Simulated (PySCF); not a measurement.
NMR shielding calculation, with input and output: C₃H₂O

The run: NMR shielding calculation of C₃H₂O (2-propynal), SMILES C#CC=O. Method and program: GIAO PBE0/pcSseg-1 NMR shielding, non-relativistic, IEF-PCM tetrahydrofuran (PySCF 2.14.0).

The geometry comes from this level: GFN2-xTB, MD frame at 1500 fs, 300 K. Figures and captions count atoms from 1; the log counts them from 0 in places.

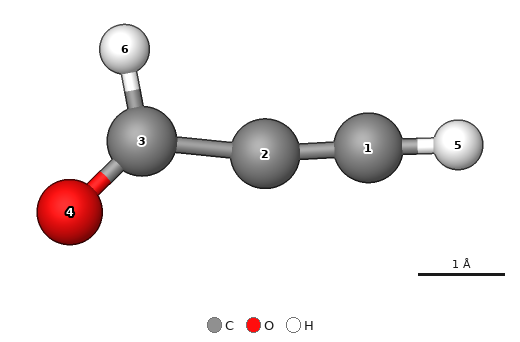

Fig. 1: The structure (ball-and-stick view, seen on its broad side; atoms are numbered from 1 in the order of the input). Bond lengths as drawn: C–C 1.22 to 1.46 Å, C–H 1.06 to 1.10 Å and C–O 1.21 Å.

### Input
```
{"job": {"kind": "nmr", "xc": "PBE0", "basis": "pcSseg-1", "pop": false, "solvent": "tetrahydrofuran"}, "charge": 0, "multiplicity": 1}
C      1.192124     1.286234    -3.781445
C      0.626619     0.475394    -3.071567
C     -0.256128    -0.440131    -2.345070
O     -0.182258    -0.862385    -1.217250
H      1.630167     2.086998    -4.316207
H     -1.120697    -0.626243    -2.999924
```

The first line tells a small driver script what to run in PySCF; the rest is the geometry in Å.

Launched with:
```bash
OMP_NUM_THREADS=1 python <driver script> task.json out
```

### The program's output
```
coarse grid: 5584 points
cycle   1  E = -190.2692411941  dE =  5.842e-01  |g| = 7.252e-01  |ddm| = 2.381e+00
cycle   2  E = -189.9850605522  dE =  2.842e-01  |g| = 1.420e+00  |ddm| = 1.612e+00
cycle   3  E = -190.3695089293  dE = -3.844e-01  |g| = 1.061e-01  |ddm| = 1.185e+00
cycle   4  E = -190.3718249350  dE = -2.316e-03  |g| = 5.118e-02  |ddm| = 1.365e-01
cycle   5  E = -190.3723324616  dE = -5.075e-04  |g| = 2.271e-02  |ddm| = 4.565e-02
cycle   6  E = -190.3724495056  dE = -1.170e-04  |g| = 5.712e-03  |ddm| = 1.687e-02
cycle   7  E = -190.3724574806  dE = -7.975e-06  |g| = 1.426e-03  |ddm| = 4.001e-03
final grid: 55576 points
cycle   8  E = -190.4084569000  dE =  4.300e-06  |g| = 1.132e-02  |ddm| = 2.669e-02
cycle   9  E = -190.4083897020  dE =  6.720e-05  |g| = 2.222e-02  |ddm| = 2.175e-02
cycle  10  E = -190.4084808820  dE = -9.118e-05  |g| = 6.534e-04  |ddm| = 1.453e-02
cycle  11  E = -190.4084809684  dE = -8.644e-08  |g| = 2.748e-04  |ddm| = 6.559e-04
cycle  12  E = -190.4084809851  dE = -1.670e-08  |g| = 1.107e-04  |ddm| = 2.267e-04
cycle  13  E = -190.4084809881  dE = -2.982e-09  |g| = 1.724e-05  |ddm| = 8.518e-05
cycle  14  E = -190.4084809882  dE = -7.094e-11  |g| = 4.508e-06  |ddm| = 1.708e-05
```

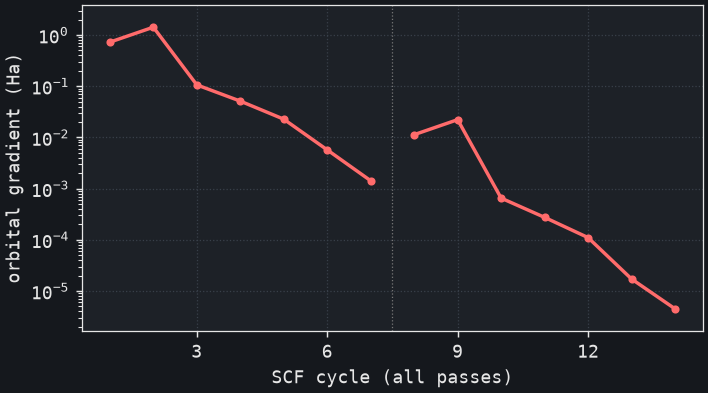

Fig. 2: Convergence of the self-consistent field: orbital gradient against the SCF cycle. The dotted line marks the change from a coarse to the final integration grid. The first 7 cycles use a coarse grid, the final grid takes over at cycle 8, and the field converges after 14 cycles in all.

```
converged SCF energy = -190.4084809882

GIAO shielding tensors (ppm)
atom      isotropic    diamagn.    paramagn.     s11        s22        s33       span
  0 C       79.957     256.478    -176.522     26.021     39.114    174.735    148.714
  1 C       99.479     260.448    -160.969     -1.652      5.695    294.393    296.044
  2 C       -1.310     240.820    -242.130    -94.546    -12.192    102.808    197.353
  3 O     -363.747     405.543    -769.291  -1043.231   -452.482    404.472   1447.703
  4 H       27.153      31.294      -4.141     23.907     24.530     33.022      9.115
  5 H       22.019      24.990      -2.971     19.216     20.518     26.322      7.106
```

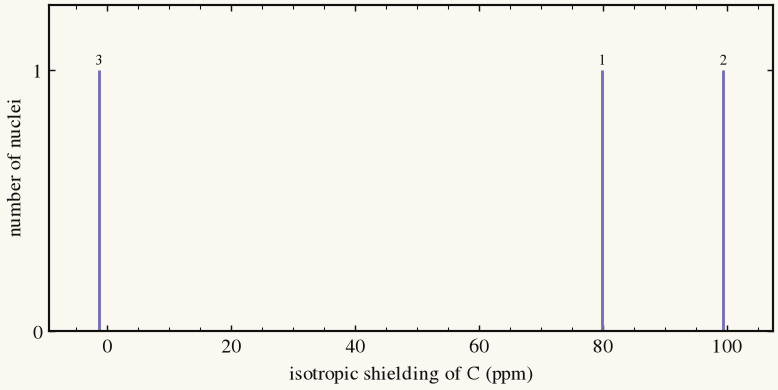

Fig. 3: Isotropic shieldings of the carbon nuclei in this fixed geometry, labelled by atom number; shielding grows to the right, so chemical shift grows to the left. The least shielded is C3 (−1.3 ppm), the most shielded C2 (99.5 ppm).

### Summary

```json
{"quantity": "outcome", "value": "converged"}
{"quantity": "total energy", "value": "−190.408481 hartree"}
{"quantity": "HOMO", "value": "−8.27 eV"}
{"quantity": "LUMO", "value": "−2.18 eV"}
{"quantity": "dipole moment", "value": "3.78 D"}
{"quantity": "isotropic shielding, C", "value": "−1.3 to 99.5 ppm"}
{"quantity": "isotropic shielding, O", "value": "−363.7 ppm"}
{"quantity": "isotropic shielding, H", "value": "22.0 to 27.2 ppm"}
{"quantity": "hardware", "value": "1 CPU thread, shared host"}
{"quantity": "wall time", "value": "1.8 s"}
{"quantity": "peak memory", "value": "0.37 GiB"}
```

Hardware used: one thread of Arm Neoverse V2. The machine was shared with other jobs.
